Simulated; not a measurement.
**S2F2 (Thio-thionyl fluoride): r2SCAN/def2-SVPD**

Aim: the electronic atomisation energy of S2F2 (Thio-thionyl fluoride) at r2SCAN/def2-SVPD, from 3 runs. 

The results are computed with an electronic-structure code.

33 further runs of the same task are left out: 33 set aside as unsound or not needed.

## (1) The structure to begin with

S2F2 has 4 atoms, charge 0, and is taken as a singlet. SMILES: `FS(F)=S`. The coordinates come from a PBE0-D4/def2-TZVP relaxation.

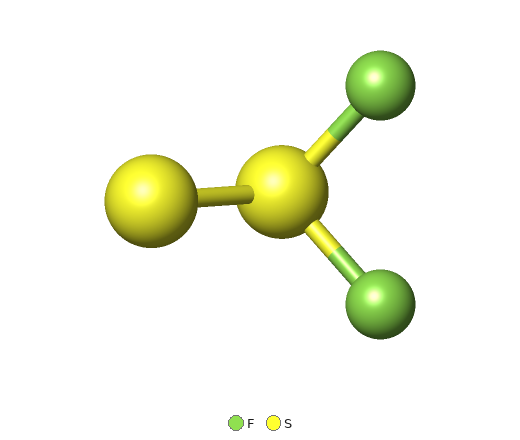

Viewed from a chosen angle; fluorine green, sulfur yellow.

## (2) A single-point energy at r2SCAN/def2-SVPD

The input, in.yaml:

```yaml
crystal:
  periodic: [false, false, false]
  atoms:
    - {symbol: F, position_ang: [0.734930, 0.336790, 1.199050]}
    - {symbol: S, position_ang: [-0.480890, -0.090070, 0.240730]}
    - {symbol: F, position_ang: [0.313460, -1.382440, -0.286190]}
    - {symbol: S, position_ang: [-0.567510, 1.135710, -1.153590]}
basis:
  gaussian: {orbitals: def2-SVPD}
hamiltonian: {xc: {name: r2SCAN}}
accuracy: high
output: {orbitals: {seedname: orbitals}}
```

The run is started by

```sh
$ dft run in.yaml --threads 1 --pin off --max-ram 3480MiB --events-out events.jsonl --progress --plain --runs-dir runs
```

The program printed:

```text
Warning: RAYON_NUM_THREADS=1 ignored (pool sized by the plan → 1); use --threads N
Functional definition: r2SCAN
  name "r2SCAN"
  parameter k0 = 0.174
  parameter k1 = 0.065
  parameter a1 = 4.9479
  exchange = r2scan_x(k0 = k0, k1 = k1, a1 = a1)
  correlation = r2scan_c
1885 factors; integrals over basis functions are off by at most 3.1e-9 eV
mean field evaluation 1: about -27086.1101 eV, gradient 4.2e1 eV
mean field evaluation 2: about -27076.2002 eV, gradient 8.3e1 eV
mean field evaluation 4: about -27089.0095 eV, gradient 7.0e0 eV
mean field evaluation 8: about -27089.1438 eV, gradient 2.1e-1 eV
mean field evaluation 16: about -27089.1439 eV, gradient 5.7e-6 eV
mean field -27089.14386508 eV, -995.5076753603 hartree, gradient 2.8e-8 eV, S^2 0.000000; 0 other end points of the search recorded, 0 dependent functions left out
reference -27089.14386605 eV, -995.5076753961 hartree; 25, 25 occupied and 75, 75 virtual orbitals, 1885 factors
Total energy: -27089.14386605 eV, -995.5076753961 hartree
```

Run time: 10 s. Hardware: 1 thread of Arm Neoverse V2, shared host; peak memory 0.29 GiB.

## (3) The F atom, same level

The input, job.yaml:

```yaml
crystal:
  periodic: [false, false, false]
  atoms:
    - {symbol: F, position_ang: [0.000000, 0.000000, 0.000000]}
basis:
  gaussian:
    orbitals: def2-SVPD
magnetization:
  spin_polarized: true
  initial_magnetization: 1
hamiltonian:
  xc: {name: r2SCAN}
accuracy: high
```

Run the same way, it converges to -99.60884 Eh (log not shown).

## (4) The S atom at the same level

The input, in.yaml:

```yaml
crystal:
  periodic: [false, false, false]
  atoms:
    - {symbol: S, position_ang: [0.000000, 0.000000, 0.000000]}
basis:
  gaussian:
    orbitals: def2-SVPD
magnetization:
  spin_polarized: true
  initial_magnetization: 2
hamiltonian:
  xc: r2scan
accuracy: high
```

The run is started by

```sh
$ dft run in.yaml --threads 1 --pin off --max-ram 3480MiB --events-out events.jsonl --progress --plain --runs-dir runs
```

The program printed, cut to the lines that bear on the results:

```text
Warning: RAYON_NUM_THREADS=1 ignored (pool sized by the plan → 1); use --threads N
[... 7 set-up lines as earlier in the session ...]
212 factors; integrals over basis functions are off by at most 3.4e-9 eV
mean field evaluation 1: about -10828.7751 eV, gradient 3.7e0 eV
mean field evaluation 2: about -10828.8678 eV, gradient 1.7e0 eV
mean field evaluation 4: about -10828.8847 eV, gradient 3.7e-1 eV
mean field evaluation 8: about -10828.8847 eV, gradient 4.8e-3 eV
mean field evaluation 16: about -10828.8847 eV, gradient 1.7e-7 eV
mean field evaluation 32: about -10828.8845 eV, gradient 1.1e-1 eV
mean field -10828.88468597 eV, -397.9541721276 hartree, gradient 8.8e-9 eV, S^2 2.005494; 2 other end points of the search recorded, 0 dependent functions left out
reference -10828.88469742 eV, -397.9541725484 hartree; 9, 7 occupied and 18, 20 virtual orbitals, 212 factors
Total energy: -10828.88469742 eV, -397.9541725484 hartree
```

Run time: 3.6 s. Hardware: 1 thread of Arm Neoverse V2, shared host; peak memory 0.12 GiB.

## (5) Summary of results

At r2SCAN/def2-SVPD:

| quantity | value |
| --- | --- |
| molecule: total energy | -995.50768 Eh |
| molecule: HOMO energy | -7.36 eV |
| molecule: LUMO energy | -3.14 eV |
| molecule: HOMO–LUMO gap | 4.23 eV |
| F atom: total energy | -99.60884 Eh |
| F atom: ⟨S²⟩ | 0.752 |
| S atom: total energy | -397.95417 Eh |
| S atom: ⟨S²⟩ | 2.005 |
| electronic atomisation energy | 10.385 eV |

In words: Taking the molecule apart into free atoms costs 10.39 eV (1002 kJ/mol), before zero-point energy and without spin-orbit coupling.
